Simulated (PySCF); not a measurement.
# B₂AsH₅: geometry relaxation

System: B₂AsH₅.
Method: PBE0-D3(BJ)/def2-SVP geometry optimisation, gas phase (PySCF 2.14.0).

It belongs to a series of runs on one base structure; here: H on B replaced by BH2.

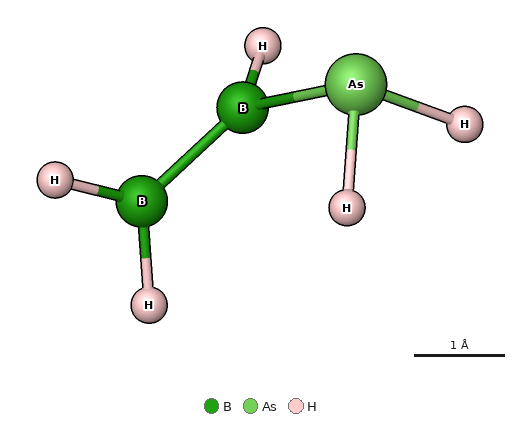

Fig. 1: The input geometry (ball-and-stick view, seen at a tilt). Bond lengths as drawn: As–B 2.01 Å, As–H 1.50 to 1.51 Å, B–B 1.56 Å and B–H 1.17 to 1.19 Å.

### Input
```
{"job": {"xc": "PBE0", "basis": "def2-SVP", "d3": "d3bj", "grid": 1, "shake": 0.01, "kind": "geom"}, "charge": 0, "multiplicity": 1}
B     -1.205120     0.320760    -0.471770
B     -0.260240    -0.773860     0.114550
As     1.688380    -0.266330     0.083290
H     -1.351630     0.498490    -1.636270
H     -1.729430     1.170710     0.178930
H     -0.460380    -1.844600     0.530160
H      1.534290     1.226330     0.192570
H      1.839260    -0.350650     1.586860
```

The first line tells a small driver script what to run in PySCF; the rest is the geometry in Å.

Hardware: 1 CPU thread, shared host.

Command:
```bash
OMP_NUM_THREADS=1 python <driver script> task.json out
```

### The program's output
```
step   0  E = -2287.85221349  max force = 0.019890
step   1  E = -2287.85713212  max force = 0.003817
step   2  E = -2287.85726424  max force = 0.001378
step   3  E = -2287.85730789  max force = 0.001503
step   4  E = -2287.85735348  max force = 0.001659
step   5  E = -2287.85738331  max force = 0.001001
step   6  E = -2287.85740146  max force = 0.000556
step   7  E = -2287.85741105  max force = 0.000433
optimisation converged
```

### Trajectory as extended XYZ (Å, eV, eV/Å), 8 frames, from step=0 to step=7
```
8
Properties=species:S:1:pos:R:3:forces:R:3 step=0 energy=-62255.62974
B    -1.2051    0.3208   -0.4718   -0.7293   1.0228  -0.4627
B    -0.2602   -0.7739    0.1145    0.8632  -0.3664   0.3344
As    1.6884   -0.2663    0.0833    0.2658  -0.0093   0.0507
H    -1.3516    0.4985   -1.6363   -0.0286  -0.0369  -0.6900
H    -1.7294    1.1707    0.1789   -0.2124   0.2378   0.4563
H    -0.4604   -1.8446    0.5302   -0.1850  -0.9814   0.3869
H     1.5343    1.2263    0.1926   -0.0272   0.4179  -0.2487
H     1.8393   -0.3507    1.5869    0.0536  -0.2846   0.1731
8
Properties=species:S:1:pos:R:3:forces:R:3 step=1 energy=-62255.76358
B    -1.1575    0.3858   -0.5354    0.0816  -0.1963   0.0451
B    -0.1630   -0.7587    0.0980   -0.0785   0.0970  -0.0716
As    1.8028   -0.2692    0.0623   -0.0456   0.1583   0.1663
H    -1.2890    0.5462   -1.7284    0.0041   0.0126  -0.0393
H    -1.7238    1.1786    0.1820   -0.0167   0.0417   0.0497
H    -0.4047   -1.8602    0.5361    0.0048   0.0535  -0.0182
H     1.6710    1.2558    0.1313    0.0308  -0.1629  -0.0250
H     1.9992   -0.4523    1.5652    0.0193  -0.0039  -0.1069
8
Properties=species:S:1:pos:R:3:forces:R:3 step=2 energy=-62255.76718
B    -1.1691    0.3805   -0.5399    0.0372  -0.0210  -0.0214
B    -0.1621   -0.7443    0.0930    0.0340   0.0322  -0.0067
As    1.8075   -0.2689    0.0730   -0.0709   0.0081   0.0195
H    -1.3035    0.5419   -1.7340   -0.0127  -0.0002   0.0008
H    -1.7398    1.1709    0.1811   -0.0090  -0.0066   0.0111
H    -0.4026   -1.8434    0.5322   -0.0129  -0.0022   0.0037
H     1.6968    1.2476    0.1376    0.0150   0.0060  -0.0056
H     2.0080   -0.4585    1.5680    0.0193  -0.0163  -0.0014
8
Properties=species:S:1:pos:R:3:forces:R:3 step=3 energy=-62255.76836
B    -1.1736    0.3794   -0.5471   -0.0352   0.0291  -0.0390
B    -0.1606   -0.7327    0.0922    0.0773   0.0013   0.0069
As    1.8086   -0.2678    0.0795   -0.0469  -0.0229  -0.0103
H    -1.3203    0.5384   -1.7405    0.0028  -0.0052   0.0130
H    -1.7540    1.1619    0.1762    0.0027  -0.0109   0.0019
H    -0.4032   -1.8302    0.5333   -0.0201  -0.0095   0.0100
H     1.7181    1.2480    0.1476    0.0041   0.0288   0.0056
H     2.0202   -0.4711    1.5699    0.0153  -0.0108   0.0119
8
Properties=species:S:1:pos:R:3:forces:R:3 step=4 energy=-62255.76960
B    -1.1860    0.3785   -0.5593   -0.0614   0.0605  -0.0328
B    -0.1568   -0.7112    0.0911    0.0853  -0.0272   0.0318
As    1.8109   -0.2655    0.0874   -0.0049  -0.0160  -0.0292
H    -1.3453    0.5271   -1.7520    0.0052  -0.0066   0.0092
H    -1.7806    1.1512    0.1642    0.0056  -0.0139  -0.0095
H    -0.4045   -1.8060    0.5377   -0.0262  -0.0102   0.0076
H     1.7513    1.2506    0.1726   -0.0058   0.0170   0.0144
H     2.0460   -0.4989    1.5693    0.0022  -0.0036   0.0085
8
Properties=species:S:1:pos:R:3:forces:R:3 step=5 energy=-62255.77042
B    -1.1969    0.3800   -0.5702   -0.0472   0.0341  -0.0042
B    -0.1523   -0.6907    0.0930    0.0515  -0.0245   0.0258
As    1.8140   -0.2615    0.0912    0.0253  -0.0068  -0.0314
H    -1.3647    0.5125   -1.7631    0.0053  -0.0042   0.0011
H    -1.8061    1.1445    0.1496    0.0037  -0.0036  -0.0127
H    -0.4079   -1.7829    0.5441   -0.0236  -0.0018  -0.0002
H     1.7765    1.2533    0.2036   -0.0104   0.0069   0.0136
H     2.0725   -0.5293    1.5629   -0.0045  -0.0001   0.0080
8
Properties=species:S:1:pos:R:3:forces:R:3 step=6 energy=-62255.77091
B    -1.2038    0.3822   -0.5754   -0.0081  -0.0005   0.0186
B    -0.1487   -0.6777    0.0955    0.0115  -0.0067   0.0112
As    1.8177   -0.2577    0.0906    0.0286   0.0023  -0.0161
H    -1.3733    0.4987   -1.7694   -0.0014  -0.0003  -0.0045
H    -1.8219    1.1451    0.1376   -0.0013   0.0046  -0.0119
H    -0.4123   -1.7681    0.5483   -0.0137   0.0027  -0.0061
H     1.7871    1.2553    0.2291   -0.0086  -0.0039   0.0074
H     2.0903   -0.5520    1.5549   -0.0069   0.0019   0.0013
8
Properties=species:S:1:pos:R:3:forces:R:3 step=7 energy=-62255.77117
B    -1.2058    0.3841   -0.5757    0.0164  -0.0195   0.0222
B    -0.1464   -0.6724    0.0975   -0.0103   0.0080  -0.0035
As    1.8212   -0.2556    0.0879    0.0136   0.0045  -0.0007
H    -1.3749    0.4893   -1.7710   -0.0054   0.0016  -0.0045
H    -1.8269    1.1504    0.1304   -0.0039   0.0078  -0.0071
H    -0.4157   -1.7623    0.5489   -0.0036   0.0025  -0.0064
H     1.7867    1.2558    0.2440   -0.0030  -0.0058   0.0012
H     2.0968   -0.5634    1.5491   -0.0039   0.0009  -0.0012
```

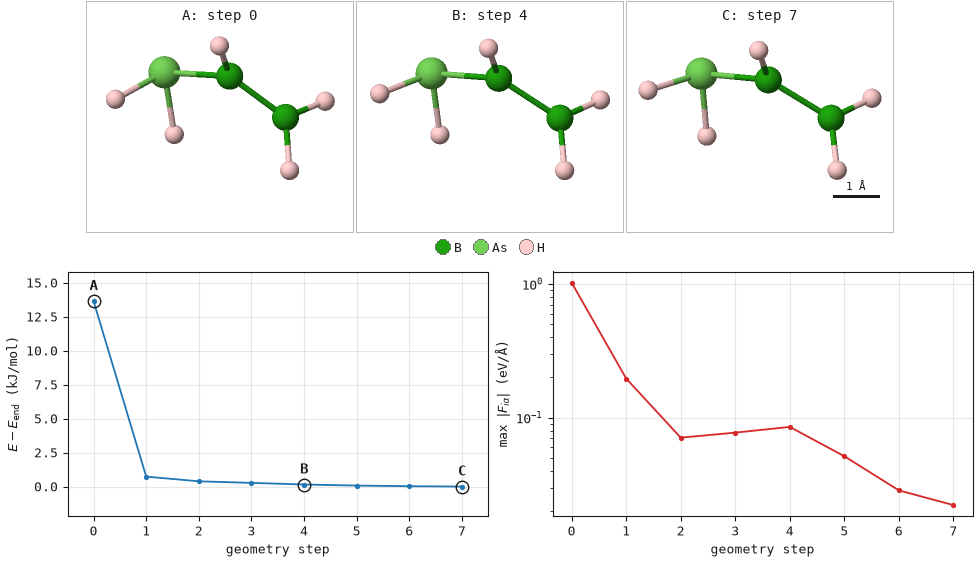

Fig. 2: Frames of the relaxation (ball-and-stick view, seen at an oblique angle) above the curves, on which the letters mark them (steps are counted from 0).

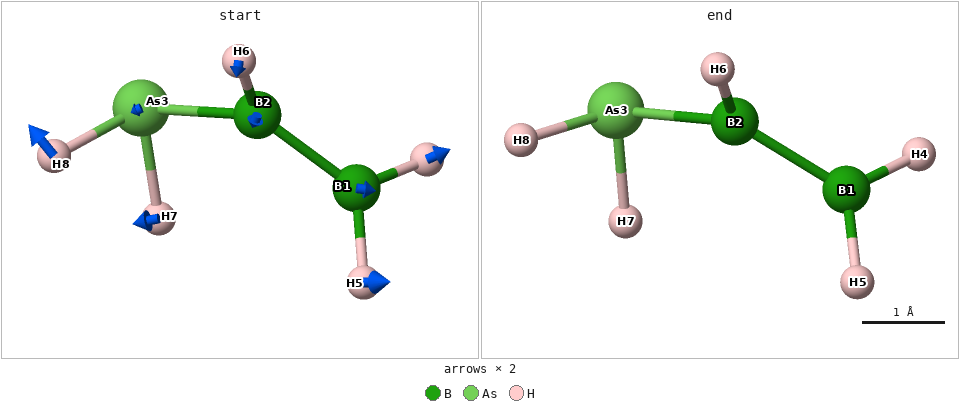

Fig. 3: Before (left) and after (right) the relaxation, at one scale (ball-and-stick view, seen at an oblique angle). The blue arrows give the displacements, magnified 2 times. The largest move after the best rigid fit is that of H8, 0.25 Å. Largest moves by element: H 0.25 Å, B 0.12 Å, As 0.07 Å. Among the contacts that change: B1–B2 1.560 → 1.641 Å, B2–H6 1.166 → 1.210 Å, B1–H4 1.187 → 1.212 Å, As3–H7 1.505 → 1.520 Å. Among the angles that change: H7–As3–H8 89.6° → 96.1°, B1–B2–H6 132.4° → 126.1°, B1–B2–As3 113.8° → 119.8°. Over 7 geometry steps the energy falls by 13.6 kJ/mol. The largest force component goes from 1 to 0.022 eV/Å. (Atoms are counted from 1 in the order of the input.)

### Key numbers

- outcome: converged
- total energy: −2287.857411 hartree
- dipole moment: 0.51 D
- point group: C1
- wall time: 18 s
- peak memory: 0.36 GiB

Hardware: one thread of Arm Neoverse V1. The machine was shared with other jobs.
